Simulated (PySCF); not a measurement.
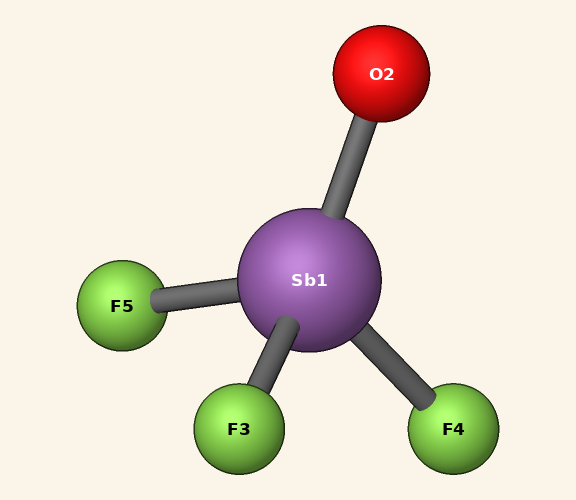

The questions are on Mulliken charges. Computed geometry: PBE0/def2-SVP with core potentials optimisation. Level of theory: RKS-based PBE0, Sb def2-SVP with ECP28, O def2-SVP, F def2-SVP; scalar-relativistic core potentials; density fitting (PySCF 2.14.0).

Give the Mulliken charges atom by atom.

| atom | value (e) |
| --- | --- |
| Sb1 | 1.58 |
| O2 | −0.47 |
| F3 | −0.37 |
| F4 | −0.37 |
| F5 | −0.37 |

Mulliken values depend strongly on the basis set and can even reverse the polarity of a bond.

Time and hardware: the PySCF run behind this (5 atoms in its input) took 27 s (wall time) on 4 threads (processor not recorded).
